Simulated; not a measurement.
# SiSe2 monolayer (2H): energy less the reference against strain, fitted and tested on a withheld row

System: SiSe2 monolayer (2H), 1 Si and 2 Se in the cell. From the study “SiSe2 monolayer (2H): modes against uniaxial strain along a, the zigzag direction, with the width clamped”.

Method: DFT PBE, scalar-relativistic, plane waves, PAW; PAW set soft_1. Settings shared by all rows: cutoff 420 eV. The width is clamped, so the contraction across the strain that a free sheet shows is left out. The starting cell was built on a prototype and not taken from a measurement. Only the zone centre was solved, so an instability at another wavevector cannot show here.

Energies are extrapolated to zero smearing, and E0 is that at rest; imaginary frequencies occur in the series; the cell is clamped and the atoms are relaxed; all runs use 15×15×1 k points and Methfessel-Paxton smearing of 0.2 eV.

Results; the value marked ? is withheld:

| strain (%) | energy less the reference (meV/atom) |
| --- | --- |
| -3 | ? |
| -2 | 3.84 |
| -1 | 0.97 |
| 0 | 0.00 |
| 1 | 0.87 |
| 2 | 3.45 |
| 3 | 7.64 |
| 4 | 13.36 |
| 5 | 20.52 |

**Question.** Choose a law, fit it, and give the withheld energy less the reference (strain = -3 %).

**Law.** Counted from rest, the energy starts with the square of the strain, and a cubic term holds the first anharmonic part. In symbols, E = c2 x² + c3 x³, x in %, with energy less the reference in meV/atom.

**Fit.** Least squares on 7 rows gives c2 = 0.90821 and c3 = -0.017771.

| strain (%) | computed | fit | computed − fit |
| --- | --- | --- | --- |
| -2 | 3.84 | 3.775 | 0.065 |
| -1 | 0.97 | 0.926 | 0.044 |
| 1 | 0.87 | 0.890 | -0.020 |
| 2 | 3.45 | 3.491 | -0.041 |
| 3 | 7.64 | 7.694 | -0.054 |
| 4 | 13.36 | 13.394 | -0.034 |
| 5 | 20.52 | 20.484 | 0.036 |

The cubic term is negative, so stretching costs less than compression of the same size.

**Prediction.** At strain = -3 % the law predicts 8.654 meV/atom. The computed value is 8.65 meV/atom, within one unit of its last digit of the prediction. The row lies beyond the fitted rows, so this is an extrapolation. The miss is of the size of the rounding of the printed values.

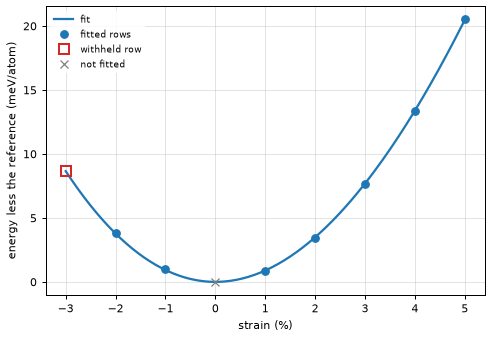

The rows, the fitted law and the withheld row.

Measured cost of this study's runs, whether or not they are used above (PBE, SiSe2, 3 atoms, cutoff 420 eV), all on 4 threads of Arm Neoverse V1, shared host:

| run | k-mesh | runs | wall time |
| --- | --- | --- | --- |
| cell relaxation | 6×6×1 | 1 | 10 s |
| cell relaxation | 15×15×1 | 2 | 21 to 27 s each |
| DFPT phonons | 15×15×1 | 9 | 80 s to 2.3 min each |
| relaxation of atoms | 15×15×1 | 8 | 42 to 54 s each |

[Hosts, paths, dates, database ids (printed as entryN), source tags and the programs' standing remarks are cut or masked in the printed files.]
